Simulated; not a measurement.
# CsH3: from a guess to a relaxed structure, part 2 of 3

The task: take a trial cell of CsH3 to zero force and stress.

DFT PBE, scalar-relativistic, plane waves, PAW. Earlier steps stand in the parts before.

## Step 3: Final relaxation

Input file input.yaml:

```yaml
crystal:
  lattice:
    - [6.30855806, -3.64224769, 0.0]
    - [6.30855806, 3.64224769, 0.0]
    - [-4.20570537, 0.0, 5.94776557]
  atoms:
    - { symbol: Cs, position: [0.5, 0.0, 0.01787577] }
    - { symbol: Cs, position: [0.0, 0.5, 0.51787577] }
    - { symbol: H, position: [0.66204556, 0.33795444, 0.25] }
    - { symbol: H, position: [0.25, 0.16204556, 0.25] }
    - { symbol: H, position: [0.83795444, 0.75, 0.25] }
    - { symbol: H, position: [0.33795444, 0.66204556, 0.75] }
    - { symbol: H, position: [0.75, 0.83795444, 0.75] }
    - { symbol: H, position: [0.16204556, 0.25, 0.75] }
basis:
  ecutwfc: 420
kpoints:
  mp_grid: { grid: [6, 6, 6] }
hamiltonian:
  xc: pbe
scf:
  occupations: { method: gaussian, width: 0.1 }
output:
  forces: true
  stress: true
  eigenvalues: true
relax:
  adjacent_minimum: "off"
  f_tol: 0.01
  max_steps: 80
  cell: { stress_tol: 0.05 }
```

Started as:

```sh
dft run input.yaml --threads 1 --pin off --max-ram 2560MiB --backend cpu --events-out ev --progress --plain --runs-dir out
```

What it wrote:

```text
Warning: RAYON_NUM_THREADS=1 ignored (pool sized by the plan → 1); use --threads N
Engine: dft, aarch64-unknown-linux-gnu
Pseudopotentials: kind: paw
Pseudopotential: Cs, paw, valence charge 9, recommended cutoff 420 eV (normal), Cs.paw
Pseudopotential: H, paw, valence charge 1, recommended cutoff 420 eV (normal), H.paw
Functional definition: PBE
  parameter kappa = 0.804
  parameter beta = 0.06672455060314922
  exchange = pbe_x(kappa = kappa, mu = beta*pi^2/3)
  correlation = pbe_c(beta = beta)
Crystal: 8 atoms, lattice volume = 273.328 Å³
Basis set: ecut = 420 eV, 5329 PW (Γ), exchange–correlation on 100×100×100 points (8 copies of the dense FFT grid, shifted against one another)
Bands: 20, of which v1, the nominal top of the filled ones, is band 12 counted from 1 (11 counted from 0)
Symmetry: 2 space group operations
Space group: Cc (ITA 9), of the structure as read, at distance tolerance 6.5e-5 Å
k-points: 68 of 216 (time reversal used)
Non-local potential: Cs, projectors of the file, l = 0: 3, l = 1: 2, l = 2: 2, l = 3: 2
Non-local potential: H, projectors of the file, l = 0: 2, l = 1: 1
PAW form: soft (Blöchl's): semilocal exchange-correlation on the pseudo side does not see the compensation charge
PAW one-centre angular grid: Cs, 194 points (default); XC on 64 Gauss nodes
PAW one-centre angular grid: H, 110 points (default); XC on 64 Gauss nodes
Initial density: superposition of atomic densities (neutral atoms: chi_scale 0, normalization atom), corrected by the library's trained network
Initial wavefunctions: pseudopotential atomic-orbital guess
Functional: x = pbe(κ = 0.804, μ = 0.2195149727645171), c = pbe(β = 0.06672455060314922)
SCF iter   1: F=—  HF=-11426.562402 eV  |F-HF|=—  |Δ(HF+E_count)|=         —  Δρ=4.63e-3  dr2=1.02e-1  ethr=1.77e-3  ⟨swp⟩=7.4  Hψ=8497  notcnv=0  defer=68
preconditioner: auto → LDOS  [metal: Δε(μ)=0.001 eV  Ē_g=8.868 eV  σ=0.100 eV  W_gap=0.00  n_scr=26 (ndim 8)  ℏωp=10.0 eV  f_vac=0.171  D(μ)=8.65/eV (n_scr^D=58)  β→1.0]
SCF iter   2: F=—  HF=-11426.571045 eV  |F-HF|=—  |Δ(HF+E_count)|=   8.64e-3  Δρ=2.76e-3  dr2=3.26e-2  ethr=4.23e-4  ⟨swp⟩=2.7  Hψ=2561  notcnv=0  defer=113
SCF iter   3: F=—  HF=-11426.563898 eV  |F-HF|=—  |Δ(HF+E_count)|=   7.15e-3  Δρ=1.17e-3  dr2=5.18e-3  ethr=1.36e-4  ⟨swp⟩=2.0  Hψ=1833  notcnv=0  defer=113
SCF iter   4: F=—  HF=-11426.563040 eV  |F-HF|=—  |Δ(HF+E_count)|=   8.58e-4  Δρ=4.66e-4  dr2=1.04e-3  ethr=2.16e-5  ⟨swp⟩=2.4  Hψ=2001  notcnv=0  defer=113
SCF iter   5: F=—  HF=-11426.562728 eV  |F-HF|=—  |Δ(HF+E_count)|=   3.12e-4  Δρ=1.18e-4  dr2=8.09e-5  ethr=4.32e-6  ⟨swp⟩=2.4  Hψ=1980  notcnv=0  defer=113
SCF iter   6: F=—  HF=-11426.562709 eV  |F-HF|=—  |Δ(HF+E_count)|=   1.93e-5  Δρ=3.04e-5  dr2=4.84e-6  ethr=3.37e-7  ⟨swp⟩=2.0  Hψ=2074  notcnv=0  defer=113
SCF iter   7: F=—  HF=-11426.562708 eV  |F-HF|=—  |Δ(HF+E_count)|=   8.88e-7  Δρ=7.22e-6  dr2=1.58e-7  ethr=2.02e-8  ⟨swp⟩=2.6  Hψ=2122  notcnv=0  defer=113
SCF iter   8: F=-11426.562708 eV  HF=-11426.562708 eV  |F-HF|=6.33e-10  |Δ(HF+E_count)|=   3.06e-8  Δρ=1.42e-6  dr2=5.50e-9  ethr=4.17e-10  ⟨swp⟩=12.2  Hψ=8091  notcnv=0
SCF 1 converged in 8 iterations: F = -11426.562708 eV  dr2 = 5.50e-9
relax step   1: F+E_penalty+E_count = -11426.56270785 eV  Δ(F+E_penalty+E_count) = +0.000e0 eV  max|allowed force component| = 3.039e-1 eV/Å  Δτ_max = 0.0000 Å  P = -0.491 GPa  Ω = 273.328 Å³  (8 SCF iters, dr2 threshold 1.00e-7 eV, accepted)
Crystal: 8 atoms, lattice volume = 265.994 Å³
Basis set: ecut = 420 eV, 5125 PW (Γ), exchange–correlation on 100×100×100 points (8 copies of the dense FFT grid, shifted against one another)
Initial density: handed on by an earlier stage of this run
Initial wavefunctions: those handed on with the density
iter 1 solved again at ethr=5.69e-5 eV; its pass at ethr=3.10e-3 eV (dr2=1.37e-2 eV) is discarded
SCF iter   1: F=—  HF=-11426.647275 eV  |F-HF|=—  |Δ(HF+E_count)|=         —  Δρ=2.05e-3  dr2=1.34e-2  ethr=5.69e-5  ⟨swp⟩=2.2  Hψ=9664  notcnv=0
preconditioner: auto → LDOS  [metal: Δε(μ)=0.011 eV  Ē_g=8.943 eV  σ=0.100 eV  W_gap=0.06  n_scr=26 (ndim 8)  ℏωp=10.2 eV  f_vac=0.244  D(μ)=8.47/eV (n_scr^D=58)  β→1.0]
SCF iter   2: F=—  HF=-11426.646456 eV  |F-HF|=—  |Δ(HF+E_count)|=   8.19e-4  Δρ=8.29e-4  dr2=2.93e-3  ethr=5.57e-5  ⟨swp⟩=2.0  Hψ=2358  notcnv=0
SCF iter   3: F=—  HF=-11426.646150 eV  |F-HF|=—  |Δ(HF+E_count)|=   3.06e-4  Δρ=5.14e-4  dr2=1.07e-3  ethr=1.22e-5  ⟨swp⟩=2.6  Hψ=2182  notcnv=0
SCF iter   4: F=—  HF=-11426.645887 eV  |F-HF|=—  |Δ(HF+E_count)|=   2.63e-4  Δρ=2.33e-4  dr2=2.07e-4  ethr=4.46e-6  ⟨swp⟩=2.4  Hψ=2081  notcnv=0
SCF iter   5: F=—  HF=-11426.645801 eV  |F-HF|=—  |Δ(HF+E_count)|=   8.67e-5  Δρ=7.90e-5  dr2=2.83e-5  ethr=8.61e-7  ⟨swp⟩=2.2  Hψ=1730  notcnv=0
SCF iter   6: F=—  HF=-11426.645795 eV  |F-HF|=—  |Δ(HF+E_count)|=   5.59e-6  Δρ=1.33e-5  dr2=9.35e-7  ethr=1.18e-7  ⟨swp⟩=2.9  Hψ=2112  notcnv=0
SCF iter   7: F=-11426.645795 eV  HF=-11426.645795 eV  |F-HF|=2.31e-8  |Δ(HF+E_count)|=   7.66e-8  Δρ=4.17e-6  dr2=6.47e-8  ethr=3.33e-9  ⟨swp⟩=7.1  Hψ=7328  notcnv=0
SCF 2 converged in 7 iterations: F = -11426.645795 eV  dr2 = 6.47e-8
relax step   2: F+E_penalty+E_count = -11426.64579521 eV  Δ(F+E_penalty+E_count) = -8.309e-2 eV  max|allowed force component| = 3.177e-2 eV/Å  Δτ_max = 0.1064 Å  P = -0.417 GPa  Ω = 265.994 Å³  energy of the carried Pulay correction = +1.657e-3 eV  (7 SCF iters, dr2 threshold 8.00e-7 eV, accepted)
Crystal: 8 atoms, lattice volume = 254.287 Å³
Basis set: ecut = 420 eV, 4957 PW (Γ), exchange–correlation on 100×100×100 points (8 copies of the dense FFT grid, shifted against one another)
iter 1 solved again at ethr=8.14e-5 eV; its pass at ethr=3.10e-3 eV (dr2=1.95e-2 eV) is discarded
SCF iter   1: F=—  HF=-11426.684724 eV  |F-HF|=—  |Δ(HF+E_count)|=         —  Δρ=2.39e-3  dr2=1.91e-2  ethr=8.14e-5  ⟨swp⟩=2.0  Hψ=8933  notcnv=0
preconditioner: auto → LDOS  [metal: Δε(μ)=0.013 eV  Ē_g=8.986 eV  σ=0.100 eV  W_gap=0.07  n_scr=26 (ndim 8)  ℏωp=10.4 eV  f_vac=0.233  D(μ)=8.51/eV (n_scr^D=58)  β→1.0]
SCF iter   2: F=—  HF=-11426.682106 eV  |F-HF|=—  |Δ(HF+E_count)|=   2.62e-3  Δρ=1.14e-3  dr2=4.98e-3  ethr=7.98e-5  ⟨swp⟩=2.0  Hψ=1640  notcnv=0
SCF iter   3: F=—  HF=-11426.681185 eV  |F-HF|=—  |Δ(HF+E_count)|=   9.21e-4  Δρ=5.82e-4  dr2=1.21e-3  ethr=2.08e-5  ⟨swp⟩=2.0  Hψ=2057  notcnv=0
SCF iter   4: F=—  HF=-11426.680872 eV  |F-HF|=—  |Δ(HF+E_count)|=   3.12e-4  Δρ=1.99e-4  dr2=1.81e-4  ethr=5.05e-6  ⟨swp⟩=2.3  Hψ=1832  notcnv=0
SCF iter   5: F=—  HF=-11426.680799 eV  |F-HF|=—  |Δ(HF+E_count)|=   7.32e-5  Δρ=8.16e-5  dr2=3.60e-5  ethr=7.56e-7  ⟨swp⟩=2.2  Hψ=2077  notcnv=0
SCF iter   6: F=—  HF=-11426.680792 eV  |F-HF|=—  |Δ(HF+E_count)|=   7.66e-6  Δρ=1.54e-5  dr2=1.23e-6  ethr=1.50e-7  ⟨swp⟩=2.9  Hψ=2535  notcnv=0
SCF iter   7: F=-11426.680792 eV  HF=-11426.680792 eV  |F-HF|=1.57e-8  |Δ(HF+E_count)|=   5.09e-8  Δρ=4.16e-6  dr2=6.65e-8  ethr=1.92e-9  ⟨swp⟩=7.3  Hψ=7333  notcnv=0
SCF 3 converged in 7 iterations: F = -11426.680792 eV  dr2 = 6.65e-8
relax step   3: F+E_penalty+E_count = -11426.68079154 eV  Δ(F+E_penalty+E_count) = -3.500e-2 eV  max|allowed force component| = 1.556e-2 eV/Å  Δτ_max = 0.0725 Å  P = -0.183 GPa  Ω = 254.287 Å³  energy of the carried Pulay correction = +4.398e-3 eV  (7 SCF iters, dr2 threshold 4.60e-7 eV, accepted)
[... from here on, the SCF cycles and remarks between the steps are left out ...]
relax step   4: F+E_penalty+E_count = -11426.68961752 eV  Δ(F+E_penalty+E_count) = -8.826e-3 eV  max|allowed force component| = 5.277e-3 eV/Å  Δτ_max = 0.0550 Å  P = +0.003 GPa  Ω = 247.471 Å³  energy of the carried Pulay correction = +6.050e-3 eV  (7 SCF iters, dr2 threshold 8.84e-8 eV, accepted)
relax step   5: F+E_penalty+E_count = -11426.69005662 eV  Δ(F+E_penalty+E_count) = -4.391e-4 eV  max|allowed force component| = 4.001e-3 eV/Å  Δτ_max = 0.0136 Å  P = +0.029 GPa  Ω = 246.893 Å³  energy of the carried Pulay correction = +6.192e-3 eV  (9 SCF iters, accepted)
relax step   6: F+E_penalty+E_count = -11426.69078469 eV  Δ(F+E_penalty+E_count) = -7.281e-4 eV  max|allowed force component| = 2.786e-3 eV/Å  Δτ_max = 0.0375 Å  P = +0.055 GPa  Ω = 247.312 Å³  energy of the carried Pulay correction = +6.089e-3 eV  (9 SCF iters, accepted)
relax step   7: F+E_penalty+E_count = -11426.69418187 eV  Δ(F+E_penalty+E_count) = -3.397e-3 eV  max|allowed force component| = 2.348e-3 eV/Å  Δτ_max = 0.1969 Å  P = +0.079 GPa  Ω = 252.438 Å³  energy of the carried Pulay correction = +4.842e-3 eV  (9 SCF iters, dr2 threshold 8.40e-9 eV, accepted)
relax step   8: F+E_penalty+E_count = -11426.69547613 eV  Δ(F+E_penalty+E_count) = -1.294e-3 eV  max|allowed force component| = 1.979e-2 eV/Å  Δτ_max = 0.1946 Å  P = -0.015 GPa  Ω = 259.470 Å³  energy of the carried Pulay correction = +3.169e-3 eV  (9 SCF iters, dr2 threshold 1.63e-8 eV, accepted)
relax step   9: F+E_penalty+E_count = -11426.67990203 eV  Δ(F+E_penalty+E_count) = +1.557e-2 eV  max|allowed force component| = 1.647e-1 eV/Å  Δτ_max = 0.1479 Å  P = -0.100 GPa  Ω = 264.113 Å³  energy of the carried Pulay correction = +2.089e-3 eV  (9 SCF iters, dr2 threshold 2.45e-8 eV, rejected (line search))
relax step  10: F+E_penalty+E_count = -11426.69582670 eV  Δ(F+E_penalty+E_count) = -3.506e-4 eV  max|allowed force component| = 3.416e-3 eV/Å  Δτ_max = 0.0110 Å  P = -0.004 GPa  Ω = 258.856 Å³  energy of the carried Pulay correction = +3.314e-3 eV  (11 SCF iters, accepted)
relax step  11: F+E_penalty+E_count = -11426.69582448 eV  Δ(F+E_penalty+E_count) = +2.222e-6 eV  max|allowed force component| = 1.081e-2 eV/Å  Δτ_max = 0.0245 Å  P = -0.006 GPa  Ω = 259.024 Å³  energy of the carried Pulay correction = +3.274e-3 eV  (9 SCF iters, accepted)
relax step  12: F+E_penalty+E_count = -11426.69579127 eV  Δ(F+E_penalty+E_count) = +3.320e-5 eV  max|allowed force component| = 1.938e-3 eV/Å  Δτ_max = 0.0223 Å  P = -0.012 GPa  Ω = 259.343 Å³  energy of the carried Pulay correction = +3.199e-3 eV  (7 SCF iters, dr2 threshold 7.30e-9 eV, accepted)
Basis set: ecut = 420 eV, 5029 PW (Γ), exchange–correlation on 96×96×96 points (8 copies of the dense FFT grid, shifted against one another)
Initial wavefunctions: pseudopotential atomic-orbital guess (no wavefunctions were taken with the density)
iter 1 solved again at ethr=7.97e-8 eV; its pass at ethr=3.10e-3 eV (dr2=1.91e-5 eV) is discarded
SCF iter   1: F=—  HF=-11426.692932 eV  |F-HF|=—  |Δ(HF+E_count)|=         —  Δρ=6.81e-5  dr2=1.28e-6  ethr=7.97e-8  ⟨swp⟩=3.0  Hψ=12149  notcnv=0
preconditioner: auto → LDOS  [metal: Δε(μ)=0.029 eV  Ē_g=9.001 eV  σ=0.100 eV  W_gap=0.16  n_scr=26 (ndim 8)  ℏωp=10.3 eV  f_vac=0.281  D(μ)=9.36/eV (n_scr^D=64)  β→1.0]
SCF iter   2: F=—  HF=-11426.692908 eV  |F-HF|=—  |Δ(HF+E_count)|=   2.39e-5  Δρ=6.05e-6  dr2=9.88e-8  ethr=5.34e-9  ⟨swp⟩=2.0  Hψ=2072  notcnv=0
SCF iter   3: F=—  HF=-11426.692908 eV  |F-HF|=—  |Δ(HF+E_count)|=   1.59e-8  Δρ=3.52e-6  dr2=4.63e-8  ethr=4.12e-10  ⟨swp⟩=1.0  Hψ=1378  notcnv=0
SCF iter   4: F=—  HF=-11426.692908 eV  |F-HF|=—  |Δ(HF+E_count)|=   1.35e-8  Δρ=6.74e-7  dr2=2.78e-9  ethr=1.93e-10  ⟨swp⟩=2.0  Hψ=1647  notcnv=0
SCF iter   5: F=—  HF=-11426.692908 eV  |F-HF|=—  |Δ(HF+E_count)|=  3.49e-10  Δρ=3.14e-7  dr2=4.93e-10  ethr=1.16e-11  ⟨swp⟩=2.2  Hψ=2052  notcnv=0
SCF iter   6: F=-11426.692908 eV  HF=-11426.692908 eV  |F-HF|=2.91e-11  |Δ(HF+E_count)|=  1.89e-10  Δρ=9.12e-8  dr2=3.55e-11  ethr=1.00e-12  ⟨swp⟩=3.9  Hψ=6309  notcnv=0
SCF 13 converged in 6 iterations: F = -11426.692908 eV  dr2 = 3.55e-11
relax step  13: F+E_penalty+E_count = -11426.69290807 eV  Δ(F+E_penalty+E_count) = +2.883e-3 eV  max|allowed force component| = 1.937e-3 eV/Å  Δτ_max = 0.0000 Å  P = -0.020 GPa  Ω = 259.343 Å³  stress off target by 2.07e-2 GPa  SCF on the basis re-selected at this cell (its energy is not comparable with the rows above)  (6 SCF iters)
basis re-selected at this cell: Δ(F+E_penalty+E_count) = +2.883e-3 eV, ΔP = -0.008 GPa vs the last step (what re-selecting the basis moved, of the pressure what is left beyond the Pulay correction that the steps carried, after the strain that the cell walked since its last selection, with what the two solves' SCF thresholds leave and, on support functions, any second-order correction that the steps lacked; it is no measure of the basis error at this ecutwfc). The dense FFT grid was sized anew with the basis: this SCF ran on 48×48×48 points, the steps before it on 50×50×50, so part of this shift can come from that change (see relax.cell in the input reference). This SCF's stress stands 2.07e-2 GPa from its target on what of the cell is left free (relax.cell.stress_tol is 5.00e-2 GPa) and its largest allowed force component is 1.94e-3 eV/Å (relax.f_tol is 1.00e-2 eV/Å): within both
SCF converged after 6 iterations
Free energy (F): -11426.692908 eV
Harris-Foulkes:  -11426.692908 eV  (|F-HF|=2.91e-11)
Internal energy: -11426.646098 eV  (E = F + TS)
E sigma→0 (E₀):  -11426.669503 eV
Entropy (-TS):   -0.046810 eV (-5.851 meV/atom)
Fermi energy:    -1.227921 eV
--- Per-component energies (eV) ---
  E_band       = -205.344906
  E_kinetic    = 358.315618
  E_local      = -964.190904  (includes V_loc(G=0)·N_el)
  E_nonlocal   = 68.737075
  E_hartree    = 345.307889
  E_xc         = -396.001098
  E_vxc        = -314.113182  (∫ρ·V_xc dr)
  E_paw        = -10136.088097  (= ΣΔE_a)
  E_vpaw       = -44.703059  (= ΣTr[D̂ρ^β])
  E_aug_tail   = -0.006106  (compensation charges beyond the density's cutoff)
  E_ewald      = -702.720476
  E_smearing   = -0.046810  (= −TS)
  E_closure    = 0.000000  (closes the sum)
  Σ components = -11426.692908   (vs F -11426.692908, Δ=0.00e0)
--- Forces (eV/Å), atoms counted from 1 ---
  atom   1  Cs     0.00193685    -0.00173989     0.00079876
  atom   2  Cs     0.00193685     0.00173989     0.00079876
  atom   3  H     -0.00143991     0.00014413    -0.00090598
  atom   4  H     -0.00026325    -0.00017941     0.00009086
  atom   5  H     -0.00023424     0.00014994     0.00001637
  atom   6  H     -0.00143991    -0.00014413    -0.00090598
  atom   7  H     -0.00023424    -0.00014994     0.00001637
  atom   8  H     -0.00026325     0.00017941     0.00009086
  max |Σ_I F_I| component: 1.09e-6 eV/Å
--- Stress (GPa, compression-positive) ---
       -0.020107      -0.000000      -0.000439
       -0.000000      -0.019638       0.000000
       -0.000439       0.000000      -0.020392
  P = ⅓ Tr σ = -0.0200 GPa (-0.200 kbar)
--- Band table (eV; the first three rows and the last of 68) ---
  k-point 0: bands = ["-21.5654", "-21.5274", "-8.8011", "-8.7998", "-8.7992", "-8.3604", "-8.3604", "-8.3601", "-2.8763", "-2.3963", "-2.3959", "-0.6724", "-0.6716", "-0.6715", "3.1969", "3.2027", "3.2038", "5.4320", "5.9267", "6.5241"]
  k-point 1: bands = ["-21.5629", "-21.5300", "-8.7770", "-8.7742", "-8.7736", "-8.3968", "-8.3945", "-8.3945", "-2.7421", "-2.2931", "-2.2927", "-0.8443", "-0.8082", "-0.8082", "3.1986", "3.3380", "3.3391", "4.9807", "6.0110", "6.0119"]
  k-point 2: bands = ["-21.5559", "-21.5369", "-8.7080", "-8.7019", "-8.7014", "-8.4904", "-8.4836", "-8.4834", "-2.3708", "-2.0062", "-2.0059", "-1.2869", "-1.1586", "-1.1585", "3.2980", "3.7343", "3.7355", "4.2049", "5.1718", "5.1731"]
  k-point 67: bands = ["-21.5464", "-21.5464", "-8.6046", "-8.6046", "-8.5975", "-8.5975", "-8.5967", "-8.5967", "-1.8452", "-1.8452", "-1.5979", "-1.5979", "-1.5970", "-1.5970", "3.6219", "3.6219", "4.3642", "4.3642", "4.3709", "4.3709"]
--- Relaxed structure (12 steps of the walk, 11 accepted, 1 SCFs on fresh bases) ---
  F+E_penalty+E_count = -11426.69290807 eV   max|allowed force component| = 1.937e-3 eV/Å   (the final SCF, on the basis selected at the relaxed cell)
  cell:  # Å, volume = 259.3432 Å³
    - [6.19376549450652, -3.5772622428439687, 0.0012018737366674237]
    - [6.19376549450652, 3.5772622428439687, 0.001201873736667451]
    - [-4.128043855640815, 2.245042771142345e-17, 5.851670885047245]
  atoms:
    - { symbol: Cs, position: [0.49991178409905834, 2.375375339378036e-5, 0.004473776117501742] }
    - { symbol: Cs, position: [2.375375339375152e-5, 0.49991178409905834, 0.5044737761175017] }
    - { symbol: H, position: [0.7505790714855558, 0.2494624194232323, 0.25450020166081755] }
    - { symbol: H, position: [0.2499066254472339, 0.25054947088565693, 0.2545183083656082] }
    - { symbol: H, position: [0.7495835844330008, 0.749983290472868, 0.25438348385607235] }
    - { symbol: H, position: [0.24946241942323225, 0.7505790714855558, 0.7545002016608173] }
    - { symbol: H, position: [0.749983290472868, 0.7495835844330008, 0.7543834838560721] }
    - { symbol: H, position: [0.250549470885657, 0.24990662544723397, 0.7545183083656082] }
```

Run time: 14 min. Hardware: 1 thread of Arm Neoverse N1, shared host; peak memory 0.69 GiB.

Step by step:

```csv
step,E - E(step 1) (eV/cell),largest force component (eV/Å),pressure (GPa),volume (Å³)
1,0.0000,0.3039,-0.49,273.33
2,-0.0831,0.0318,-0.42,265.99
3,-0.1181,0.0156,-0.18,254.29
4,-0.1269,0.0053,0.00,247.47
5,-0.1273,0.0040,0.03,246.89
6,-0.1281,0.0028,0.06,247.31
7,-0.1315,0.0023,0.08,252.44
8,-0.1328,0.0198,-0.02,259.47
9,-0.1172,0.1647,-0.10,264.11
10,-0.1331,0.0034,0.00,258.86
11,-0.1331,0.0108,-0.01,259.02
12,-0.1331,0.0019,-0.01,259.34
13,-0.1302,0.0019,-0.02,259.34
```

Step 1 is the start. Step 13 repeats the geometry before it on a plane-wave basis chosen anew for that cell, so its energy need not be comparable with the rows above. Step 9 was tried and not accepted.

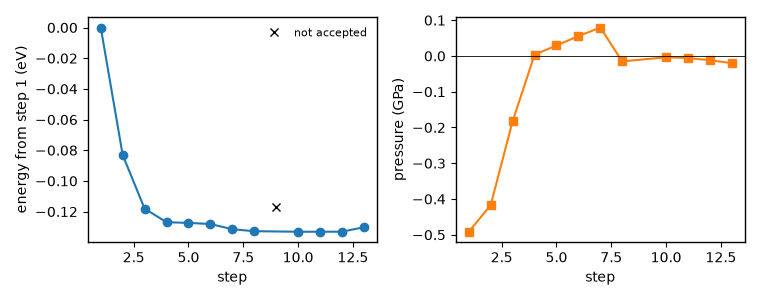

Energy and pressure along the relaxation.

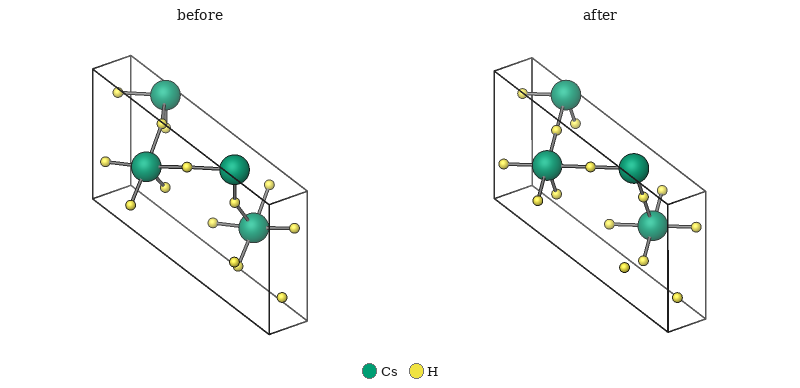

The structure before (left) and after (right) the relaxation, drawn at the same scale.

Lengths and angles in the start's conventional setting:

|  | before | after | change |
| --- | --- | --- | --- |
| a (Å) | 12.617 | 12.413 | -1.6 % |
| b (Å) | 7.284 | 7.155 | -1.8 % |
| c (Å) | 7.284 | 7.161 | -1.7 % |
| β (°) | 125.26 | 125.36 | +0.1 % |
| volume (Å³/atom) | 34.17 | 32.42 | -5.1 % |
| shortest distance (Å) | 2.550 | 2.530 | -0.8 % |
| space group (0.01 Å) | Cc | R-3m | changed |

Forces and stress were held to the start's 2 operations: a distortion of lower symmetry was not tested.

[end of part 2 of 3]
